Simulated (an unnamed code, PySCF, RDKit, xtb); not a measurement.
# SiHO2F: from the formula to a structure, part 2 of 2

Given the formula SiHO2F and nothing else, which arrangement of the atoms is the most stable in the gas at 298.15 K, and what are its properties?

xtb, the unnamed code and PySCF; isolated molecules.

## (12) Density, orbitals and dipole (PBE0/def2-TZVPD)

The input, input.yaml:

```yaml
crystal:
  periodic: [false, false, false]
  atoms:
    - {symbol: F, position_ang: [-1.485371, 1.566677, 0.037459]}
    - {symbol: O, position_ang: [-0.882150, -0.326587, -1.538940]}
    - {symbol: O, position_ang: [0.551956, -0.107369, 0.908887]}
    - {symbol: Si, position_ang: [-0.498982, 0.331535, -0.098059]}
    - {symbol: H, position_ang: [-0.356053, -1.107926, -1.770928]}
basis:
  gaussian: {orbitals: def2-TZVPD}
hamiltonian: {xc: {name: PBE0}}
output: {forces: true, orbitals: {seedname: orbitals}}
```

Command:

```sh
$ dft run input.yaml --threads 1 --pin off --max-ram 2610MiB --events-out events.jsonl --progress --plain --runs-dir runs
```

Output (excerpt; [...] marks lines left out):

```text
Warning: RAYON_NUM_THREADS=1 ignored (pool sized by the plan → 1); use --threads N
Functional definition: PBE0
  name "PBE0"
[...]
912 factors; their error is unknown
[...]
mean field -14701.13716704 eV, -540.2568261002 hartree, gradient 4.8e-5 eV, S^2 0.000000; 0 other end points of the search recorded, 0 dependent functions left out
[...]
reference -14701.13720939 eV, -540.2568276564 hartree; 20, 20 occupied and 152, 152 virtual orbitals, 912 factors
Total energy: -14701.13720939 eV, -540.2568276564 hartree
Atom 0 at    -1.485371     1.566677     0.037459 Å, force     0.441817    -0.567673    -0.080182 eV/Å
Atom 1 at    -0.882150    -0.326587    -1.538940 Å, force     0.358329     0.013758     0.558970 eV/Å
Atom 2 at     0.551956    -0.107369     0.908887 Å, force    -0.563461     0.233791    -0.541986 eV/Å
Atom 3 at    -0.498982     0.331535    -0.098059 Å, force    -0.038071     0.021302    -0.028643 eV/Å
Atom 4 at    -0.356053    -1.107926    -1.770928 Å, force    -0.198614     0.298821     0.091841 eV/Å
Dipole moment:    -0.202262    -0.186665    -0.549389 e Å
```

Wall time 12 s (1 thread of Intel Xeon at 2.50GHz (Skylake/Cascade Lake), shared host).

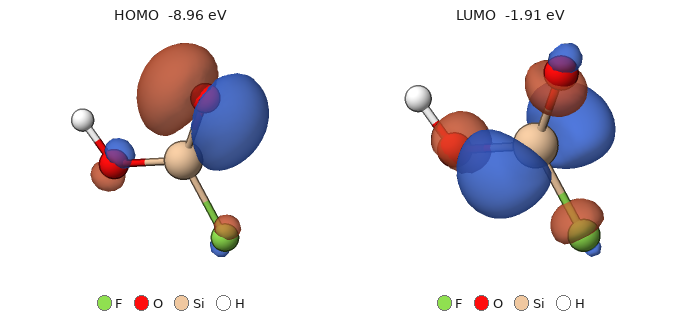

Frontier orbitals of this run, surfaces at ±0.2 Å^-3/2.

## (13) Frequencies after a tight-binding relaxation (GFN2-xTB)

The input, start.xyz:

```xyz
5
c910
F     -1.485371     1.566677     0.037459
O     -0.882150    -0.326587    -1.538940
O      0.551956    -0.107369     0.908887
Si    -0.498982     0.331535    -0.098059
H     -0.356053    -1.107926    -1.770928
```

Command:

```sh
$ xtb start.xyz --gfn 2 --ohess tight
```

Output (excerpt; [...] marks lines left out):

```text
* xtb version 6.7.1
[...]
          :  # basis functions                  23          :
[...]
          :  # electrons                        24          :
[...]
          :  Hamiltonian                  GFN2-xTB          :
[...]
          :  net charge                          0          :
          :  unpaired electrons                  0          :
[...]
   *** convergence criteria satisfied after 13 iterations ***
[...]
   *** GEOMETRY OPTIMIZATION CONVERGED AFTER 11 ITERATIONS ***
[...]
   *** convergence criteria satisfied after 3 iterations ***
[...]
         ::                     SUMMARY                     ::
         :::::::::::::::::::::::::::::::::::::::::::::::::::::
         :: total energy             -15.256261618963 Eh    ::
         :: gradient norm              0.000176794481 Eh/a0 ::
         :: HOMO-LUMO gap              6.865006127746 eV    ::
         ::.................................................::
         :: SCC energy               -15.345156630036 Eh    ::
         :: -> isotropic ES            0.059598872649 Eh    ::
         :: -> anisotropic ES          0.010602656776 Eh    ::
         :: -> anisotropic XC         -0.014399449794 Eh    ::
         :: -> dispersion             -0.002066040484 Eh    ::
         :: repulsion energy           0.088895011073 Eh    ::
         :: add. restraining           0.000000000000 Eh    ::
         :: total charge               0.000000000000 e     ::
         :::::::::::::::::::::::::::::::::::::::::::::::::::::
[...]
        12        2.0000           -0.4655557             -12.6684 (HOMO)
        13                         -0.2132723              -5.8034 (LUMO)
[...]
     #   Z          covCN         q      C6AA      α(0)
     1   9 F        0.705    -0.203    11.278     3.965
     2   8 O        1.576    -0.381    20.524     6.113
     3   8 O        0.771    -0.343    20.608     6.084
     4  14 Si       2.251     0.605   173.436    28.295
     5   1 H        0.810     0.322     0.658     1.273
[...]
          | TOTAL ENERGY              -15.256261618981 Eh   |
          | TOTAL ENTHALPY            -15.230138380684 Eh   |
          | TOTAL FREE ENERGY         -15.263209467816 Eh   |
          | GRADIENT NORM               0.000177156102 Eh/α |
[...]
```

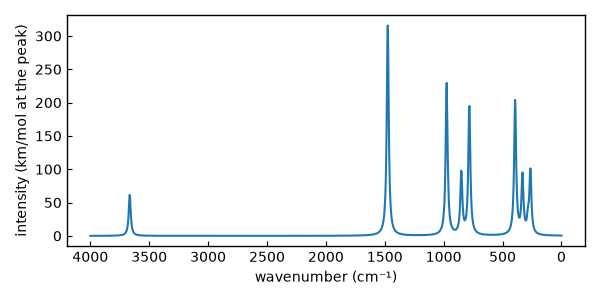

Harmonic infrared spectrum, unscaled, lines broadened by 10 cm⁻¹.

## (14) Electronic excitations (TD-B3LYP/def2-SVPD)

An in-house driver calls PySCF's response routines at TD-B3LYP/def2-SVPD; it has no typed input.

Output:

```text
coarse grid: 5504 points
cycle   1  E = -539.8757779349  dE =  6.077e-01  |g| = 1.194e+00  |ddm| = 2.911e+00
cycle   2  E = -538.3481189947  dE =  1.528e+00  |g| = 2.774e+00  |ddm| = 3.751e+00
cycle   3  E = -540.0807045755  dE = -1.733e+00  |g| = 6.428e-01  |ddm| = 3.102e+00
cycle   4  E = -540.1611584277  dE = -8.045e-02  |g| = 1.380e-01  |ddm| = 5.881e-01
cycle   5  E = -540.1642111586  dE = -3.053e-03  |g| = 3.682e-02  |ddm| = 1.100e-01
cycle   6  E = -540.1644076817  dE = -1.965e-04  |g| = 1.809e-02  |ddm| = 3.225e-02
cycle   7  E = -540.1644699023  dE = -6.222e-05  |g| = 3.300e-03  |ddm| = 1.472e-02
cycle   8  E = -540.1644721337  dE = -2.231e-06  |g| = 5.387e-04  |ddm| = 3.367e-03
final grid: 51320 points
cycle   9  E = -540.2451575046  dE = -9.735e-06  |g| = 3.907e-03  |ddm| = 1.813e-02
cycle  10  E = -540.2451445506  dE =  1.295e-05  |g| = 8.955e-03  |ddm| = 9.856e-03
cycle  11  E = -540.2451603304  dE = -1.578e-05  |g| = 8.926e-04  |ddm| = 7.271e-03
cycle  12  E = -540.2451604725  dE = -1.420e-07  |g| = 1.257e-04  |ddm| = 7.114e-04
cycle  13  E = -540.2451604752  dE = -2.771e-09  |g| = 2.467e-05  |ddm| = 1.220e-04
cycle  14  E = -540.2451604753  dE = -1.098e-10  |g| = 1.022e-05  |ddm| = 3.326e-05
converged SCF energy = -540.2451604753

Static polarisability (au): isotropic 31.051, principal 26.239 31.604 35.308

Singlet excitations
state   eV       nm        f      main configurations
  1   5.3181    233.1   0.02698   H->L 0.99
  2   5.6539    219.3   0.02871   H-1->L 0.99
  3   6.4572    192.0   0.00008   H->L+1 0.99
  4   6.9570    178.2   0.00968   H-2->L 0.64, H-1->L+1 0.35
  5   7.7582    159.8   0.06253   H->L+2 0.54, H-1->L+1 0.25, H-2->L 0.16
  6   7.9540    155.9   0.03783   H-3->L 0.94
  7   8.2230    150.8   0.00001   H-1->L+2 0.81, H-2->L+1 0.16
  8   8.3386    148.7   0.13456   H->L+2 0.42, H-1->L+1 0.27, H-2->L 0.14

Triplet excitations (Tamm-Dancoff, eV): 4.9293 5.0945 5.9069
```

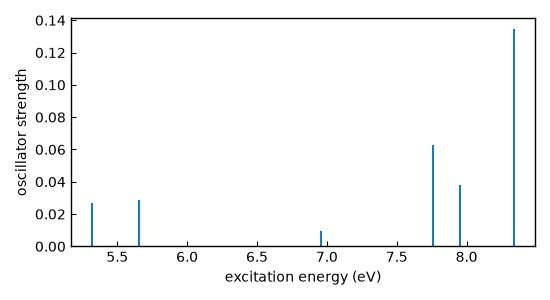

Vertical excitations as sticks.

The roots found:

| excited state | energy (eV) | strength |
| --- | --- | --- |
| 1 | 5.318 | 0.0270 |
| 2 | 5.654 | 0.0287 |
| 3 | 6.457 | 0.0001 |
| 4 | 6.957 | 0.0097 |
| 5 | 7.758 | 0.0625 |
| 6 | 7.954 | 0.0378 |
| 7 | 8.223 | 0.0000 |
| 8 | 8.339 | 0.1346 |

## (15) NMR shieldings (GIAO PBE0/pcSseg-1)

An in-house driver calls PySCF's response routines at GIAO PBE0/pcSseg-1; it has no typed input.

Output:

```text
coarse grid: 5504 points
cycle   1  E = -539.7755773877  dE =  5.834e-01  |g| = 1.170e+00  |ddm| = 2.315e+00
cycle   2  E = -538.7465573330  dE =  1.029e+00  |g| = 2.438e+00  |ddm| = 2.341e+00
cycle   3  E = -539.9745865849  dE = -1.228e+00  |g| = 5.595e-01  |ddm| = 1.922e+00
cycle   4  E = -540.0328911834  dE = -5.830e-02  |g| = 9.774e-02  |ddm| = 3.366e-01
cycle   5  E = -540.0342839666  dE = -1.393e-03  |g| = 2.659e-02  |ddm| = 5.923e-02
cycle   6  E = -540.0343774360  dE = -9.347e-05  |g| = 1.428e-02  |ddm| = 1.816e-02
cycle   7  E = -540.0344115991  dE = -3.416e-05  |g| = 2.680e-03  |ddm| = 7.517e-03
cycle   8  E = -540.0344129678  dE = -1.369e-06  |g| = 3.188e-04  |ddm| = 1.653e-03
final grid: 51320 points
cycle   9  E = -540.0828344860  dE = -4.609e-06  |g| = 9.850e-03  |ddm| = 9.618e-03
cycle  10  E = -540.0827804199  dE =  5.407e-05  |g| = 1.960e-02  |ddm| = 1.623e-02
cycle  11  E = -540.0828504736  dE = -7.005e-05  |g| = 2.120e-03  |ddm| = 1.181e-02
cycle  12  E = -540.0828512867  dE = -8.131e-07  |g| = 2.142e-04  |ddm| = 1.104e-03
cycle  13  E = -540.0828512947  dE = -8.027e-09  |g| = 6.897e-05  |ddm| = 1.635e-04
cycle  14  E = -540.0828512953  dE = -5.816e-10  |g| = 2.468e-05  |ddm| = 3.773e-05
converged SCF energy = -540.0828512953

GIAO shielding tensors (ppm)
atom      isotropic    diamagn.    paramagn.     s11        s22        s33       span
  0 F      317.501     468.841    -151.340    253.860    277.301    421.343    167.483
  1 O      267.804     388.171    -120.367    229.250    249.487    324.676     95.426
  2 O      163.189     392.979    -229.791     27.395    168.540    293.631    266.236
  3 Si     381.586     882.201    -500.615    228.919    315.187    600.651    371.731
  4 H       28.018      30.489      -2.472     20.834     22.775     40.445     19.611
```

Isotropic shieldings, averaged over atoms that the bond graph makes equivalent (absolute, not shifts):

| atoms | shielding (ppm) |
| --- | --- |
| F1 | 317.5 |
| O2 | 267.8 |
| O3 | 163.2 |
| Si4 | 381.6 |
| H5 | 28.02 |

## (16) The cation at the same geometry (PBE0/def2-TZVPD)

input.yaml, as its differences from that of step 12:

```diff
@@ -9,4 +9,9 @@
 basis:
-  gaussian: {orbitals: def2-TZVPD}
-hamiltonian: {xc: {name: PBE0}}
-output: {forces: true, orbitals: {seedname: orbitals}}
+  gaussian:
+    orbitals: def2-TZVPD
+total_charge: 1
+magnetization:
+  spin_polarized: true
+  initial_magnetization: 1
+hamiltonian:
+  xc: {name: PBE0}
```

Command:

```sh
$ dft run input.yaml --threads 1 --pin off --max-ram 2610MiB --events-out events.jsonl --progress --plain --runs-dir runs
```

Output:

```text
Warning: RAYON_NUM_THREADS=1 ignored (pool sized by the plan → 1); use --threads N
[... 2 set-up lines as earlier in the session ...]
  parameter a = 0.25
  parameter kappa = 0.804
  parameter beta = 0.06672455060314922
  exchange = (1 - a)*pbe_x(kappa = kappa, mu = beta*pi^2/3) + a*exact_x
  correlation = pbe_c(beta = beta)
912 factors; their error is unknown
mean field evaluation 1: about -14675.5271 eV, gradient 7.0e1 eV
mean field evaluation 2: about -14639.4334 eV, gradient 1.2e2 eV
mean field evaluation 4: about -14689.4116 eV, gradient 8.6e0 eV
mean field evaluation 8: about -14689.6544 eV, gradient 8.1e-2 eV
mean field evaluation 16: about -14689.6787 eV, gradient 3.1e-3 eV
mean field evaluation 32: about -14689.6787 eV, gradient 1.1e-5 eV
mean field -14689.67870281 eV, -539.8357353065 hartree, gradient 1.1e-5 eV, S^2 0.753886; 2 other end points of the search recorded, 0 dependent functions left out
reference -14689.67873984 eV, -539.8357366672 hartree; 20, 19 occupied and 152, 153 virtual orbitals, 912 factors
Total energy: -14689.67873984 eV, -539.8357366672 hartree
```

Wall time 46 s (1 thread of Intel Xeon at 2.50GHz (Skylake/Cascade Lake), shared host); peak memory 0.55 GiB.

Difference from the parent: 11.46 eV.

## (17) The anion at the same geometry (PBE0/def2-TZVPD)

input.yaml, as its differences from that of step 16:

```diff
@@ -11,3 +11,3 @@
     orbitals: def2-TZVPD
-total_charge: 1
+total_charge: -1
 magnetization:
@@ -16,2 +16,4 @@
 hamiltonian:
-  xc: {name: PBE0}
+  xc: pbe0
+scf:
+  lower_state_search: off
```

Command:

```sh
$ dft run input.yaml --threads 1 --pin off --max-ram 2610MiB --events-out events.jsonl --progress --plain --runs-dir runs
```

Output (excerpt; [...] marks lines left out):

```text
Warning: RAYON_NUM_THREADS=1 ignored (pool sized by the plan → 1); use --threads N
[... 2 set-up lines as earlier in the session ...]
[...]
912 factors; their error is unknown
[...]
mean field -14701.45172142 eV, -540.2683857603 hartree, gradient 5.3e-6 eV, S^2 0.754757; 0 other end points of the search recorded, 0 dependent functions left out
reference -14701.45175060 eV, -540.2683868326 hartree; 21, 20 occupied and 151, 152 virtual orbitals, 912 factors
Total energy: -14701.45175060 eV, -540.2683868326 hartree
Checks for a lower state left out: stability, starts, cluster_reference, orbital_swaps, neighbouring_geometries, increment
```

Run time: 13 s. Hardware: 1 thread of Intel Xeon at 2.50GHz (Skylake/Cascade Lake), shared host.

Parent less the species with the added electron: 0.31 eV.

## (18) The triplet at the same geometry (PBE0/def2-TZVPD)

input.yaml, as its differences from that of step 17:

```diff
@@ -9,11 +9,4 @@
 basis:
-  gaussian:
-    orbitals: def2-TZVPD
-total_charge: -1
-magnetization:
-  spin_polarized: true
-  initial_magnetization: 1
-hamiltonian:
-  xc: pbe0
-scf:
-  lower_state_search: off
+  gaussian: {orbitals: def2-TZVPD}
+magnetization: {spin_polarized: true, initial_magnetization: 2}
+hamiltonian: {xc: pbe0}
```

Command:

```sh
$ dft run input.yaml --threads 1 --pin off --max-ram 2610MiB --events-out events.jsonl --progress --plain --runs-dir runs
```

Output (excerpt; [...] marks lines left out):

```text
Warning: RAYON_NUM_THREADS=1 ignored (pool sized by the plan → 1); use --threads N
[... 7 set-up lines as earlier in the session ...]
912 factors; their error is unknown
mean field evaluation 1: about -14689.9091 eV, gradient 4.5e1 eV
mean field evaluation 2: about -14676.9369 eV, gradient 7.4e1 eV
mean field evaluation 4: about -14696.1807 eV, gradient 3.5e0 eV
mean field evaluation 8: about -14696.2277 eV, gradient 1.6e-1 eV
mean field evaluation 16: about -14696.2550 eV, gradient 1.5e-3 eV
mean field evaluation 32: about -14696.2550 eV, gradient 1.7e-5 eV
mean field -14696.25501776 eV, -540.0774104233 hartree, gradient 8.9e-6 eV, S^2 2.006196; 2 other end points of the search recorded, 0 dependent functions left out
reference -14696.25506369 eV, -540.0774121113 hartree; 21, 19 occupied and 151, 153 virtual orbitals, 912 factors
Total energy: -14696.25506369 eV, -540.0774121113 hartree
```

Wall time 51 s (1 thread of Intel Xeon at 2.50GHz (Skylake/Cascade Lake), shared host); peak memory 0.55 GiB.

It lies 4.88 eV above the singlet.

## (19) Stability of the closed-shell solution (PBE0/def2-SVP)

The input, job.py:

```python
from pyscf import gto, dft

mol = gto.M(
    atom=[
    ('F', (-1.485371, 1.566677, 0.037459)),
    ('O', (-0.882150, -0.326587, -1.538940)),
    ('O', (0.551956, -0.107369, 0.908887)),
    ('Si', (-0.498982, 0.331535, -0.098059)),
    ('H', (-0.356053, -1.107926, -1.770928)),
],
    verbose=3,
    max_memory=1860,
    basis='def2-svp',
)

mf = dft.RKS(mol)
mf.xc = 'pbe0'
mf = mf.density_fit(auxbasis='def2-universal-jkfit')
mf.max_cycle = 100
mf.grids.level = 3
mf.kernel()
if not mf.converged:
    mf = mf.newton().run(mf.mo_coeff, mf.mo_occ)

etot = mf.e_tot
print(f'total energy: {etot:.8f} hartree')
mo_i, mo_e, stable_i, stable_e = mf.stability(internal=True, external=True, return_status=True)
print('stable: internal', stable_i, 'external', stable_e)
```

Command:

```sh
$ OMP_NUM_THREADS=1 python job.py
```

Output:

```text
converged SCF energy = -539.817024773035
total energy: -539.81702477 hartree
<class 'pyscf.df.df_jk.DFRKS'> wavefunction is stable in the internal stability analysis
<class 'pyscf.df.df_jk.DFRKS'> wavefunction is stable in the real -> complex stability analysis
<class 'pyscf.df.df_jk.DFRKS'> wavefunction is stable in the RHF/RKS -> UHF/UKS stability analysis
stable: internal True external True
```

## (20) Summary of results

This closing draws on all 2 parts.

| quantity | value |
| --- | --- |
| lowest structure found | O=[Si](O)F, singlet, Cs |
| next finalist | O=[Si](O)F, singlet, 1.7 kcal/mol higher in G |
| share at equilibrium, among the finalists | 94.4 % |
| funnel | 15 starts, 10 minima at GFN2-xTB, 7 screening runs, 3 relaxed, 3 ranked |
| harmonic wavenumbers, lowest and highest (B3LYP/6-31G*) | 314 and 3780 cm⁻¹ |
| rotational constants, same geometry | 0.2775, 0.2409, 0.129 cm⁻¹ |
| dipole moment (PBE0/def2-TZVPD) | 2.95 D |
| HOMO energy (PBE0/def2-TZVPD) | -8.96 eV |
| LUMO energy (PBE0/def2-TZVPD) | -1.91 eV |
| HOMO–LUMO gap (PBE0/def2-TZVPD) | 7.05 eV |
| lowest excitation (TD-B3LYP/def2-SVPD) | 5.32 eV (f = 0.027) |
| strongest of the states computed, same level | 8.34 eV (f = 0.135) |
| lowest triplet excitation, same level, Tamm-Dancoff | 4.93 eV |
| vertical ionisation energy | 11.46 eV |
| vertical electron affinity | 0.31 eV |
| vertical triplet less singlet | +4.88 eV |

What this shows: `O=[Si](O)F` comes out lowest. The next finalist is drawn with the same bonds. At 1.7 kcal/mol the two aren't resolved. GFN2-xTB, HF/STO-3G, r2SCAN-D4/def2-SVP, B3LYP/6-31G*, HF/def2-TZVPP and MP2/def2-TZVPP already put its bonding pattern lowest among the structures in one piece. Lowest found is not proven lowest: the search is finite, and each finalist counts with one conformer.
